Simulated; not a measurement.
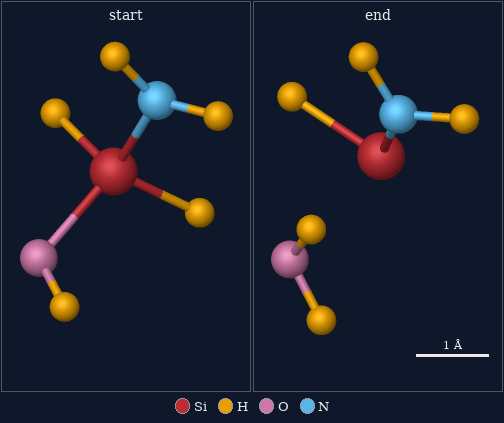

The two relaxed end points of a path for SiNH₅O. Style: ball-and-stick. Shown from a free direction.

Level of theory: RKS PBE0-D4/def2-SVP.

Run with 7 movable images; climbing image; force threshold 0.05 eV/Å; iteration limit 60.

Start:
```xyz
8

Si    0.1365   -0.0764    0.1563
H    -0.1223   -0.0819    1.6288
O     1.7798   -0.1369   -0.1407
H     2.2596   -0.8669    0.2609
H    -0.2744    1.1920   -0.4977
N    -0.8104   -1.3712   -0.4624
H    -0.9954   -2.2059    0.0797
H    -0.9251   -1.5344   -1.4555
```

End:
```xyz
8

Si   -0.6949    0.2150    0.2659
H     1.5419   -0.2198    1.5657
O     1.4172   -0.0577    0.6211
H     1.2715   -0.9425    0.2186
H    -0.3097    0.9969   -0.9913
N    -0.5806   -1.3914   -0.5060
H    -1.0846   -2.1697   -0.0922
H    -0.5127   -1.5123   -1.5125
```

Q: Predict the minimum-energy path and its barrier.

A: Forward barrier 73.4 kcal/mol, backward barrier 24.5 kcal/mol, with image 4 at the top; the reaction energy is +48.9 kcal/mol. A hydrogen atom shifts from one atom to another. Breaking: Si1–H2 (1.50 → 1.61 at the top → 2.62 Å). Forming: H2–O3 (2.60 → 1.31 at the top → 0.97 Å). The band is converged. At the top, the vibrational analysis gives one imaginary mode (1450i cm⁻¹), as a transition state must have.

Energies of the converged images:

```json
{"image": "0", "path (Å)": "0.00", "E (kcal/mol)": "0.0"}
{"image": "1", "path (Å)": "0.36", "E (kcal/mol)": "3.3"}
{"image": "2", "path (Å)": "0.73", "E (kcal/mol)": "19.5"}
{"image": "3", "path (Å)": "1.09", "E (kcal/mol)": "52.2"}
{"image": "4", "path (Å)": "1.45", "E (kcal/mol)": "73.4"}
{"image": "5", "path (Å)": "1.84", "E (kcal/mol)": "58.1"}
{"image": "6", "path (Å)": "2.23", "E (kcal/mol)": "51.4"}
{"image": "7", "path (Å)": "2.61", "E (kcal/mol)": "49.4"}
{"image": "8", "path (Å)": "3.00", "E (kcal/mol)": "48.9"}
```

The geometry at the top of the path:

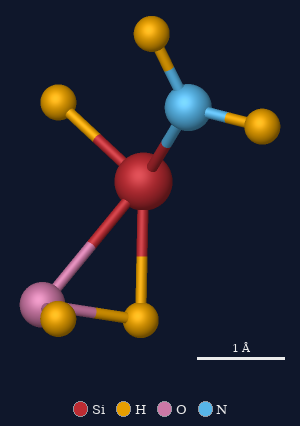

Cost: 69 s on 1 thread of Intel(R) Xeon(R) 6975P-C (Granite Rapids), on a shared host, peak memory 0.14 GiB.
